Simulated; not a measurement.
**SiC: single-point calculation**

The run: single-point calculation of SiC (P6₃/mmc, 4 atoms in the cell). Method and program: DFT, PBE, plane waves, PAW, no spin polarisation.

The structure was built on a prototype by a generator. Some settings of this run were made unusual or wrong on purpose. The geometry comes from this level: r2SCAN.

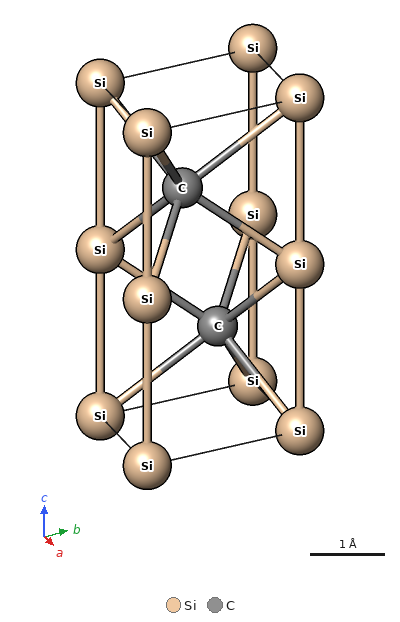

Figure 1. The structure as given in the input (ball-and-stick view of the cell of the calculation, seen slightly off an axis).

**Input**
```yaml
crystal:
  lattice:
    - [2.856852842, 0.0, 0.0]
    - [-1.428426421, 2.474107136, 0.0]
    - [0.0, 0.0, 4.7019938879]
  atoms:
    - { symbol: Si, position: [0.0, 0.0, 0.0] }
    - { symbol: Si, position: [0.0, 0.0, 0.5] }
    - { symbol: C, position: [0.3333333333, 0.6666666667, 0.25] }
    - { symbol: C, position: [0.6666666667, 0.3333333333, 0.75] }
kpoints:
  mp_grid: { grid: [9, 9, 4] }
hamiltonian:
  xc: pbe
scf:
  occupations: { method: fermi_dirac, width: 0.02 }
  n_extra_bands: 5
  mixing: { beta: 0.005 }
  max_iter: 87
output:
  forces: true
  stress: true
  eigenvalues: true
```

Run on 4 threads of Arm Neoverse V1, 24 GiB of memory available, shared host.

Launched with:
```bash
dft run input.yaml --threads 4 --pin off --max-ram 3686MiB --backend cpu --events-out ev --progress --plain --runs-dir out
```

**What the program printed**
```
scf.n_extra_bands = 5 over 8 filled bands (N_el = 16.0): the run solves 13 bands
Engine: dft, aarch64-unknown-linux-gnu
Pseudopotentials: kind: paw
Pseudopotential: Si, paw, valence charge 4, recommended cutoff 420 eV (normal), Si.paw
Pseudopotential: C, paw, valence charge 4, recommended cutoff 420 eV (normal), C.paw
Functional definition: PBE
  parameter kappa = 0.804
  parameter beta = 0.06672455060314922
  exchange = pbe_x(kappa = kappa, mu = beta*pi^2/3)
  correlation = pbe_c(beta = beta)
Crystal: 4 atoms, lattice volume = 33.234 Å³
Basis set: ecut = 420 eV, 651 PW (Γ), exchange–correlation on 40×40×64 points (8 copies of the dense FFT grid, shifted against one another)
Bands: 13, of which v1, the nominal top of the filled ones, is band 8 counted from 1 (7 counted from 0)
Symmetry: 24 space group operations
Space group: P63/mmc (ITA 194), of the structure as read, at distance tolerance 3.2e-5 Å
k-points: 36 of 324
Non-local potential: Si, projectors of the file, l = 0: 2, l = 1: 2, l = 2: 2
Non-local potential: C, projectors of the file, l = 0: 2, l = 1: 2, l = 2: 1
PAW form: soft (Blöchl's): semilocal exchange-correlation on the pseudo side does not see the compensation charge
PAW one-centre angular grid: Si, 110 points (default); XC on 64 Gauss nodes
PAW one-centre angular grid: C, 110 points (default); XC on 64 Gauss nodes
Initial density: superposition of atomic densities (neutral atoms: chi_scale 0, normalization atom), corrected by the library's trained network
Initial wavefunctions: pseudopotential atomic-orbital guess
Functional: x = pbe(κ = 0.804, μ = 0.2195149727645171), c = pbe(β = 0.06672455060314922)
SCF iter   1: F=—  HF=-1771.185023 eV  |F-HF|=—  |Δ(HF+E_count)|=         —  Δρ=4.54e-3  dr2=4.58e-3  ethr=1.77e-3  ⟨swp⟩=6.1  Hψ=3088  notcnv=0
preconditioner: auto → none  [insulator: Δε(μ)=0.192 eV  Ē_g=13.173 eV  σ=0.020 eV  W_gap=0.94  n_scr=2 (ndim 8)  ℏωp=25.8 eV  f_vac=0.000  D(μ)=0.30/eV (n_scr^D=0)  ε∞_Penn≈4.8]
SCF iter   2: F=—  HF=-1771.185225 eV  |F-HF|=—  |Δ(HF+E_count)|=   2.02e-4  Δρ=4.56e-3  dr2=4.65e-3  ethr=2.86e-5  ⟨swp⟩=1.5  Hψ=812  notcnv=0  defer=8
SCF iter   3: F=—  HF=-1771.185229 eV  |F-HF|=—  |Δ(HF+E_count)|=   4.31e-6  Δρ=4.56e-3  dr2=4.66e-3  ethr=2.86e-5  ⟨swp⟩=1.0  Hψ=435  notcnv=0  defer=8
SCF iter   4: F=—  HF=-1771.184982 eV  |F-HF|=—  |Δ(HF+E_count)|=   2.48e-4  Δρ=3.10e-3  dr2=1.96e-3  ethr=2.86e-5  ⟨swp⟩=2.0  Hψ=547  notcnv=0  defer=8
SCF iter   5: F=—  HF=-1771.185235 eV  |F-HF|=—  |Δ(HF+E_count)|=   2.53e-4  Δρ=1.70e-3  dr2=7.95e-4  ethr=1.22e-5  ⟨swp⟩=2.6  Hψ=861  notcnv=0  defer=10
SCF iter   6: F=—  HF=-1771.185092 eV  |F-HF|=—  |Δ(HF+E_count)|=   1.43e-4  Δρ=6.04e-4  dr2=1.21e-4  ethr=4.97e-6  ⟨swp⟩=2.0  Hψ=656  notcnv=0  defer=9
SCF iter   7: F=—  HF=-1771.185053 eV  |F-HF|=—  |Δ(HF+E_count)|=   3.90e-5  Δρ=1.82e-4  dr2=1.07e-5  ethr=7.57e-7  ⟨swp⟩=2.0  Hψ=693  notcnv=0  defer=9
SCF iter   8: F=—  HF=-1771.185036 eV  |F-HF|=—  |Δ(HF+E_count)|=   1.78e-5  Δρ=3.65e-5  dr2=4.11e-7  ethr=6.70e-8  ⟨swp⟩=2.7  Hψ=725  notcnv=0  defer=9
SCF iter   9: F=-1771.185035 eV  HF=-1771.185035 eV  |F-HF|=1.04e-10  |Δ(HF+E_count)|=   1.07e-7  Δρ=6.98e-7  dr2=5.94e-11  ethr=6.25e-10  ⟨swp⟩=5.8  Hψ=2301  notcnv=0
SCF 1 converged in 9 iterations: F = -1771.185035 eV  dr2 = 5.94e-11
  greatest PAW one-centre occupation: 0.649 electrons in one spin orbital (limit 2), on the C atom at site 3 (counted from 0), in its partial waves of l = 0
```

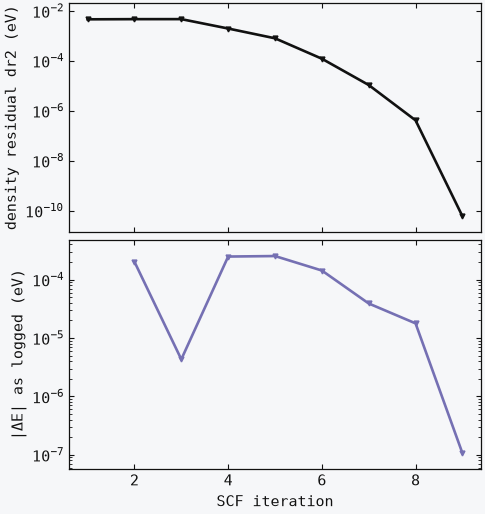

Figure 2. Convergence of the self-consistent field: density residual dr2 and size of the energy change against the SCF iteration. The residual falls almost steadily, with no more than small rises.

```
Following the negative reading down, search 1: the free energy F (with its fill's electron-count term) along its direction. At the converged state itself: F - F(close) = +6.412e-11 eV
  point 1 (+, 4.0e-4 eV away): F - F(close) = +1.030e-4 eV
  point 2 (-, 4.0e-4 eV away): F - F(close) = +1.025e-4 eV
The SCF converged. Along the directions that its mixing steps explored, a Ritz value of the dielectric operator 1 − χ₀K read negative at each of the last 4 readings (its real part and the size of its imaginary part sum to between -339 and -336).
The result is that of the SCF whose close was followed: no lower state was reached; 0 iterations were spent on what was left
SCF converged after 9 iterations
Free energy (F): -1771.185035 eV
Harris-Foulkes:  -1771.185035 eV  (|F-HF|=1.04e-10)
Internal energy: -1771.184556 eV  (E = F + TS)
E sigma→0 (E₀):  -1771.184796 eV
Entropy (-TS):   -0.000479 eV (-0.120 meV/atom)
Fermi energy:    13.726436 eV
--- Per-component energies (eV) ---
  E_band       = 107.081453
  E_kinetic    = 280.097760
  E_local      = -111.209711  (includes V_loc(G=0)·N_el)
  E_nonlocal   = 99.926375
  E_hartree    = 39.451964
  E_xc         = -213.721868
  E_vxc        = -222.721985  (∫ρ·V_xc dr)
  E_paw        = -1223.579744  (= ΣΔE_a)
  E_vpaw       = -17.914924  (= ΣTr[D̂ρ^β])
  E_aug_tail   = 0.000023  (compensation charges beyond the density's cutoff)
  E_ewald      = -642.149355
  E_smearing   = -0.000479  (= −TS)
  E_closure    = 0.000000  (closes the sum)
  Σ components = -1771.185035   (vs F -1771.185035, Δ=0.00e0)
--- Forces (eV/Å), atoms counted from 1 ---
  atom   1  Si    -0.00000000     0.00000000     0.00000000
  atom   2  Si    -0.00000000     0.00000000     0.00000000
  atom   3  C     -0.00000000     0.00000000     0.00000000
  atom   4  C     -0.00000000    -0.00000000    -0.00000000
  max |Σ_I F_I| component: 1.48e-16 eV/Å
--- Stress (GPa, compression-positive) ---
        4.891164       0.000000      -0.000000
       -0.000000       4.891164      -0.000000
       -0.000000      -0.000000       9.270563
  P = ⅓ Tr σ = 6.3510 GPa (63.510 kbar)
--- Band table (eV; the first three rows and the last of 36) ---
  k-point 0: bands = ["-4.4871", "0.5003", "2.4620", "13.0214", "13.0214", "13.5673", "13.5673", "14.0537", "19.2248", "19.6055", "21.6431", "22.0296", "22.0296"]
  k-point 1: bands = ["-4.1139", "-1.2266", "4.7994", "11.9827", "13.1397", "13.1397", "13.5346", "13.5346", "19.4265", "19.6352", "21.2680", "21.2680", "21.7218"]
  k-point 2: bands = ["-3.0069", "-3.0069", "8.3359", "8.3359", "13.3812", "13.3812", "13.3812", "13.3812", "19.6139", "19.6139", "20.8825", "20.8825", "20.8825"]
  k-point 35: bands = ["2.4467", "2.4467", "4.1927", "4.1927", "5.5971", "5.5971", "12.6635", "12.6635", "17.8503", "17.8503", "18.6353", "18.6353", "23.8317"]
```

**Outcome**

| quantity | value |
| --- | --- |
| outcome | converged |
| space group (tolerance 0.01 Å) | P6₃/mmc (194) |
| electrons treated | 16 |
| free energy | −1771.1850 eV |
| Fermi energy | 13.726 eV |
| band gap | none (metallic) |
| pressure | 6.35 GPa |
| largest force (length of the vector) | under 0.001 eV/Å |
| wall time | 1 s (CPU time 3.4 s) |
| peak memory | 0.3 GiB |

Some settings of this run were drawn to be unusual or wrong. It converged; results that depend on the unusual settings are not reference values. The electronic state found may not be the lowest one. Warnings of the run: a screening estimate came out negative during mixing.
